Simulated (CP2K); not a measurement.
**One shape, several levels: C2H3IO (SMILES CC(=O)I)**

Wanted: a comparison of 3 runs (MNDO, PM3, RM1) of C2H3IO. 

The results are computed with CP2K 2026.2.

2 further runs of the same task are left out: 1 that didn't finish, 1 set aside as unsound or not needed.

## 1. The structure to begin with

C2H3IO has 7 atoms, charge 0, and is taken as a singlet. As SMILES, `CC(=O)I`. The coordinates come from a GFN2-xTB relaxation.

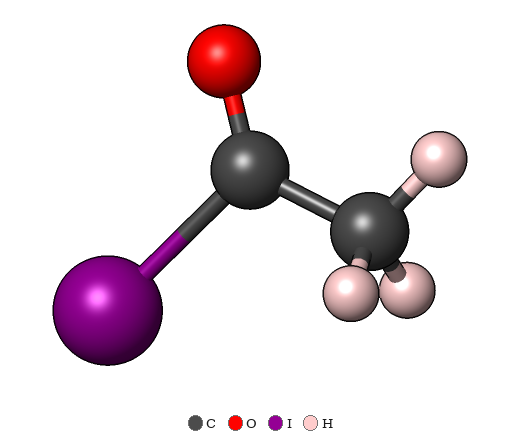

Viewed from a chosen angle; carbon dark grey, oxygen red, iodine purple, hydrogen pink.

## 2. The energy at MNDO (run 1)

molecule.xyz

```xyz
7

C      0.271890     0.643780     0.163460
C     -0.023660    -0.799010     0.011940
O      0.557200    -1.731440     0.436600
I     -1.819540    -1.129340    -1.194910
H      1.160660     0.775910     0.779260
H      0.430550     1.090440    -0.817360
H     -0.577100     1.149660     0.621010
```

mol.inp

```
&GLOBAL
 PROJECT_NAME mol
 RUN_TYPE ENERGY
 PRINT_LEVEL MEDIUM
&END
&FORCE_EVAL
 METHOD QUICKSTEP
 &DFT
  &QS
   METHOD MNDO
   EPS_DEFAULT 1.0E-10
   &SE
    &COULOMB
     CUTOFF [angstrom] 50
     RC_RANGE [angstrom] 0
    &END
    &EXCHANGE
     CUTOFF [angstrom] 50
     RC_RANGE [angstrom] 0
    &END
   &END
  &END
  &POISSON
   PERIODIC NONE
   POISSON_SOLVER ANALYTIC
  &END
  &SCF
   SCF_GUESS ATOMIC
   EPS_SCF 1.0E-06
   MAX_SCF 80
   MAX_DIIS 8
   &DIAGONALIZATION
    ALGORITHM STANDARD
   &END
   &MIXING
    METHOD DIRECT_P_MIXING
    ALPHA 0.4
   &END
  &END
  &PRINT
   &MOMENTS
    PERIODIC F
    REFERENCE COM
    MAX_MOMENT 1
   &END
   &MO ON
    ENERGIES T
    OCCUPATION_NUMBERS T
    NDIGITS 6
    &EACH
     QS_SCF 0
    &END
    ADD_LAST NUMERIC
   &END
   &HIRSHFELD OFF
   &END
  &END
 &END
 &SUBSYS
  &CELL
   ABC 13 12.9 12
   PERIODIC NONE
  &END
  &TOPOLOGY
   COORD_FILE_NAME molecule.xyz
   COORD_FILE_FORMAT XYZ
   &CENTER_COORDINATES
   &END
  &END
 &END
&END
```

Started as:

```bash
OMP_NUM_THREADS=1 cp2k.psmp -i mol.inp > mol.out 2>&1
```

Log:

```text
CP2K| version string:                                       CP2K version 2026.2
[...]
 GLOBAL| Method name                                                        CP2K
[...]
 GLOBAL| Run type                                                         ENERGY
[...]
                             - Atoms:                                          7
[...]
                             - Spherical basis functions:                     19
[...]
 Number of electrons:                                                         24
[...]
     1 P_Mix/Diag. 0.40E+00    0.0     0.76047527       -30.0002988007 -3.00E+01
[...]
    19 DIIS/Diag.  0.12E-06    0.0     0.00000007       -35.3280275809 -2.30E-10
  *** SCF run converged in    19 steps ***
  Core-core repulsion energy [eV]:                           1366.59992499740815
  Core Hamiltonian energy [eV]:                             -1563.42549296091511
  Two-electron integral energy [eV]:                        -1528.99790287302881
  Electronic energy [eV]:                                   -2327.92444439742940
  Total energy [eV]:                                         -961.32451940002125
  Atomic reference energy [eV]:                               960.47527000286641
  Heat of formation [kcal/mol]:                               -19.58415789594898
[...]
 SE_DIPOLE| Moment [Debye]         -0.97670879      -2.23871645      -0.58533856
 SE_DIPOLE| Derivative [a.u.]       0.00000000       0.00000000       0.00000000
 ENERGY| Total FORCE_EVAL ( QS ) energy [hartree]            -35.328027580942020
[...]
```

Run time: 0.45 s. Hardware: 1 thread of Arm Neoverse N1, shared host; peak memory 0.14 GiB.

## 3. A single-point energy at PM3 (run 2)

molecule.xyz is that of step 2.

gas.inp

```
&GLOBAL
   PROJECT gas
   RUN_TYPE ENERGY
   PRINT_LEVEL MEDIUM
&END

&FORCE_EVAL
   METHOD QS
   &DFT
      &QS
         METHOD PM3
         EPS_DEFAULT 1.0E-10
         &SE
            &COULOMB
               CUTOFF [angstrom] 50
               RC_RANGE [angstrom] 0
            &END
            &EXCHANGE
               CUTOFF [angstrom] 50
               RC_RANGE [angstrom] 0
            &END
         &END
      &END
      ! isolated system
      &POISSON
         PERIODIC NONE
         POISSON_SOLVER ANALYTIC
      &END
      ! SCF settings
      &SCF
         SCF_GUESS ATOMIC
         EPS_SCF 1.0E-07
         MAX_SCF 150
         ADDED_MOS 2
         &DIAGONALIZATION
            ALGORITHM STANDARD
         &END
         &MIXING
            METHOD DIRECT_P_MIXING
            ALPHA 0.4
         &END
      &END
      ! extra output
      &PRINT
         &MOMENTS
            PERIODIC F
            REFERENCE COM
            MAX_MOMENT 1
         &END
         &MO ON
            ENERGIES T
            OCCUPATION_NUMBERS T
            NDIGITS 6
            &EACH
               QS_SCF 0
            &END
            ADD_LAST NUMERIC
         &END
         &HIRSHFELD OFF
         &END
      &END
   &END
   &SUBSYS
      &CELL
         ABC 11 10.9 10
         PERIODIC NONE
      &END
      &TOPOLOGY
         COORD_FILE_NAME molecule.xyz
         COORD_FILE_FORMAT XYZ
         &CENTER_COORDINATES
         &END
      &END
   &END
&END
```

Started as:

```bash
OMP_NUM_THREADS=1 cp2k.psmp gas.inp > gas.out
```

Log:

```text
CP2K| version string:                                       CP2K version 2026.2
[...]
 GLOBAL| Method name                                                        CP2K
[...]
 GLOBAL| Run type                                                         ENERGY
[...]
                             - Atoms:                                          7
[...]
                             - Spherical basis functions:                     19
[...]
 Number of electrons:                                                         24
[...]
     1 P_Mix/Diag. 0.40E+00    0.0     0.74556730       -27.0186016458 -2.70E+01
[...]
    22 DIIS/Diag.  0.44E-07    0.0     0.00000004       -31.8126550965 -4.97E-14
  *** SCF run converged in    22 steps ***
  Core-core repulsion energy [eV]:                           1349.95599853284148
  Core Hamiltonian energy [eV]:                             -1412.51160613795173
  Two-electron integral energy [eV]:                        -1606.22152344585879
  Electronic energy [eV]:                                   -2215.62236786088124
  Total energy [eV]:                                         -865.66636932803954
  Atomic reference energy [eV]:                               864.62638525286650
  Heat of formation [kcal/mol]:                               -23.98260441008052
[...]
 SE_DIPOLE| Moment [Debye]         -1.92005099      -2.69584956      -1.20766161
 SE_DIPOLE| Derivative [a.u.]       0.00000000       0.00000000       0.00000000
 ENERGY| Total FORCE_EVAL ( QS ) energy [hartree]            -31.812655096534769
[...]
```

It took 0.45 s on 1 thread of Arm Neoverse N1, shared host; peak memory 0.14 GiB.

## 4. Energy and gradient at RM1 (run 3)

molecule.xyz is that of step 3.

cp2k_ase.py

```python
import numpy as np
from ase.io import read
from ase.calculators.cp2k import CP2K

atoms = read("molecule.xyz")
atoms.set_cell([11.0, 10.9, 10.0])
atoms.center()
cp2k_input = """
&FORCE_EVAL
  METHOD QS
  &DFT
    &QS
      METHOD RM1
      EPS_DEFAULT 1.0E-10
      &SE
        &COULOMB
          CUTOFF [angstrom] 50
          RC_RANGE [angstrom] 0
        &END COULOMB
        &EXCHANGE
          CUTOFF [angstrom] 50
          RC_RANGE [angstrom] 0
        &END EXCHANGE
      &END SE
    &END QS
    &POISSON
      PERIODIC NONE
      POISSON_SOLVER ANALYTIC
    &END POISSON
    &SCF
      SCF_GUESS ATOMIC
      EPS_SCF 1.0E-06
      MAX_SCF 100
      &DIAGONALIZATION
        ALGORITHM STANDARD
      &END DIAGONALIZATION
      &MIXING
        METHOD DIRECT_P_MIXING
        ALPHA 0.4
      &END MIXING
    &END SCF
    # extra output
    &PRINT
      &MOMENTS
        PERIODIC F
        REFERENCE COM
        MAX_MOMENT 1
      &END MOMENTS
      &MO ON
        ENERGIES T
        OCCUPATION_NUMBERS T
        NDIGITS 6
        &EACH
          QS_SCF 0
        &END EACH
        ADD_LAST NUMERIC
      &END MO
      &HIRSHFELD OFF
      &END HIRSHFELD
    &END PRINT
  &END DFT
  &SUBSYS
  &END SUBSYS
&END FORCE_EVAL
"""
calc = CP2K(command="cp2k.psmp -s", label="qs", inp=cp2k_input, basis_set=None, basis_set_file=None, potential_file=None, pseudo_potential=None, xc=None, cutoff=None, max_scf=None, charge=None, uks=False,
            force_eval_method=None, print_level="LOW", poisson_solver=None, stress_tensor=False)
atoms.calc = calc
e = atoms.get_potential_energy()
f = atoms.get_forces()
print(f"energy = {e:.6f} eV")
print("forces (eV/angstrom):")
for s, v in zip(atoms.get_chemical_symbols(), f):
    print(f"{s:2s} {v[0]:10.5f} {v[1]:10.5f} {v[2]:10.5f}")
```

Started as:

```bash
OMP_NUM_THREADS=1 python cp2k_ase.py
```

Log:

```text
energy = -858.461007 eV
forces (eV/angstrom):
C    -0.52777   -0.76796   -0.34795
C    -1.06703    0.42824   -0.73317
O     0.21712   -0.85495    0.17621
I     1.19860    0.38761    0.79985
H     0.30069    0.27365    0.20473
H     0.11682    0.25862   -0.30406
H    -0.23844    0.27480    0.20439
```

qs.out:

```text
CP2K| version string:                                       CP2K version 2026.2
 CP2K| Input file name                                                    qs.inp

[... 19 lines left out ...]
 *** WARNING in qs_kind_types.F:2264 :: Information provided in the input ***
[... 5 lines left out ...]
 *** WARNING in qs_kind_types.F:2264 :: Information provided in the input ***
[... 75 lines left out ...]
  *** SCF run converged in    18 steps ***
[... 9 lines left out ...]
  Heat of formation [kcal/mol]:                               -23.57511014204350
[... 13 lines left out ...]
 SE_DIPOLE| Moment [a.u.]          -0.69667199      -1.07745633      -0.43431799
[... 1 line left out ...]
 SE_DIPOLE| Derivative [a.u.]       0.00000000       0.00000000       0.00000000
[... 27 lines left out ...]
 -------------------------------------------------------------------------------
```

Run time: 1.4 s. Hardware: 1 thread of Arm Neoverse N1, shared host; peak memory 0.14 GiB.

## 5. All runs side by side

```
run  level  SCF convergence threshold  iteration cap  energy (Eh)  dipole moment (D)  HOMO energy (eV)  heat of formation (kcal/mol)  wall time
  1   MNDO                      1e-06             80   -35.328028               2.51            -10.64                         -19.6     0.45 s
  2    PM3                      1e-07            150   -31.812655               3.52             -9.68                         -24.0     0.45 s
  3    RM1                      1e-06            100   -31.547863               3.44             -9.74                         -23.6      1.4 s
```

## 6. What came out

| quantity | value |
| --- | --- |
| run 3: total energy | -31.54786 Eh |
| run 3: dipole moment | 3.44 D |
| run 3: HOMO energy | -9.74 eV |
| run 3: heat of formation | -23.6 kcal/mol |

What this shows: The dipole moment (its size) runs from 2.51 D (MNDO) to 3.52 D (PM3). Force-field and semi-empirical energies have zeros of their own, so their totals don't compare. All runs together took 2.3 s, the longest 1.4 s.
